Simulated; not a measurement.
# Surface energy of Cu against broken bonds

Calculated with an electronic-structure code: Kohn-Sham DFT, PBE, PAW (set soft_2), plane waves; cutoff 420 eV, fermi-dirac smearing of 0.1 eV; level PBE. Slabs were relaxed with PBE at fixed cell edges. The surface energy is the slab's free energy less that of as many bulk atoms, over twice the area. Neighbours are counted within 3.08 Å in the slab as cut, where a bulk atom has 12.

| missing neighbours (per Å²) | surface energy (J/m²) | face |
| --- | --- | --- |
| 0.5243 | 1.316 | Cu(111) |
| 0.6055 | ? | ? |
| 0.6251 | 1.529 | Cu(331) |
| 0.6389 | 1.562 | Cu(311) |
| 0.6473 | 1.578 | Cu(321) |

Task: Fit a straight line to the rows given and interpolate to the withheld row.

Worked fit:

In a broken-bond picture the surface energy v is a line in u, the number of missing neighbours per area.

```
u (per Å²)  v (J/m²)
  0.524338     1.316
  0.625053    1.5294
  0.638928    1.5616
  0.647258    1.5782
```

With n = 4: mean u = 0.608894, mean v = 1.4963, Σ(u − ū)² = 0.0097847, Σ(u − ū)(v − v̄) = 0.020884. Slope b = 0.020884 / 0.0097847 = 2.1343; intercept a = v̄ − b ū = 0.19673.

At u = 0.6055, v = a + b u.

Prediction at 0.6055: 1.489 J/m². The run gave 1.482 J/m², so the fit is high by 0.0067 J/m² (0.45 % of the value).

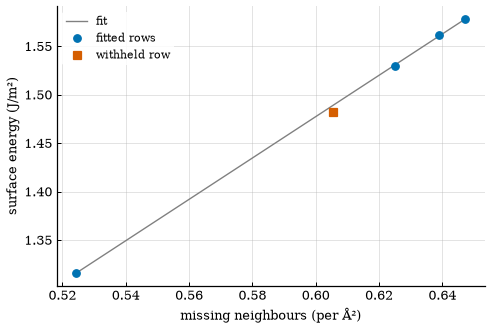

The fit, the rows that it rests on and the withheld row.

The withheld face is Cu(100). The slope is worth 0.13 eV a missing neighbour; a pure pair model would have no intercept, and this fit has 0.20 J/m². Among the rows given, the largest miss of the fit is at 0.6251, by 0.0014 J/m² (0.53 % of the range of the table).

Limits: Thin slabs, unlike meshes and one lattice constant for all functionals.

Measured cost of this study's runs, whether or not they are used above (Cu), on shared hosts:

| run | level | atoms | k-mesh | cutoff | hardware | runs | wall time |
| --- | --- | --- | --- | --- | --- | --- | --- |
| SCF | PBE | 4 to 32 | 5×5×1 to 15×15×15 | 420 eV | 1 × NVIDIA H100 80GB HBM3 with 5 threads of AMD EPYC 7R13 (Zen 3) | 4 | 1.4 to 2.6 s each |
| relaxation of atoms | PBE | 32 | 5×5×1 | 420 eV | 1 × NVIDIA H100 80GB HBM3 with 5 threads of AMD EPYC 7R13 (Zen 3) | 1 | 3.4 s |
| SCF and DOS | PBE | 32 | 7×7×1 | 420 eV | 1 × NVIDIA H100 80GB HBM3 with 5 threads of AMD EPYC 7R13 (Zen 3) | 1 | 3.4 s |
| SCF | PBEsol | 4 to 32 | 7×7×1 to 15×15×15 | 420 eV | 1 × NVIDIA H100 80GB HBM3 with 5 threads of AMD EPYC 7R13 (Zen 3) | 2 | 1.3 to 2.5 s each |
| SCF | PBE | 4 to 30 | 5×4×1 to 15×15×15 | 420 eV | 1 × NVIDIA H100 80GB HBM3 with 6 threads of AMD EPYC 7R13 (Zen 3) | 16 | 2.2 to 9.2 s each |
| relaxation of atoms | PBE | 24 to 30 | 5×4×1 to 5×6×1 | 420 eV | 1 × NVIDIA H100 80GB HBM3 with 6 threads of AMD EPYC 7R13 (Zen 3) | 4 | 7.7 to 14 s each |
| SCF and DOS | PBE | 24 to 30 | 7×6×1 to 8×8×1 | 420 eV | 1 × NVIDIA H100 80GB HBM3 with 6 threads of AMD EPYC 7R13 (Zen 3) | 4 | 8.2 to 12 s each |
| SCF | r2SCAN | 4 to 30 | 7×6×1 to 15×15×15 | 500 eV | 1 × NVIDIA H100 80GB HBM3 with 6 threads of AMD EPYC 7R13 (Zen 3) | 8 | 2.7 to 12 s each |
| SCF | PBEsol | 4 to 26 | 8×6×1 to 15×15×15 | 420 eV | 1 × NVIDIA H100 80GB HBM3 with 6 threads of AMD EPYC 7R13 (Zen 3) | 6 | 3.8 to 10 s each |

[Logs are printed without paths, hosts, clocks, repeated set-up lines and the standing remarks that a program may print on its own settings, such as how far it seeks lower states.]

[Hosts, paths, dates, database ids (printed as entryN), source tags and the programs' standing remarks are cut or masked in the printed files.]
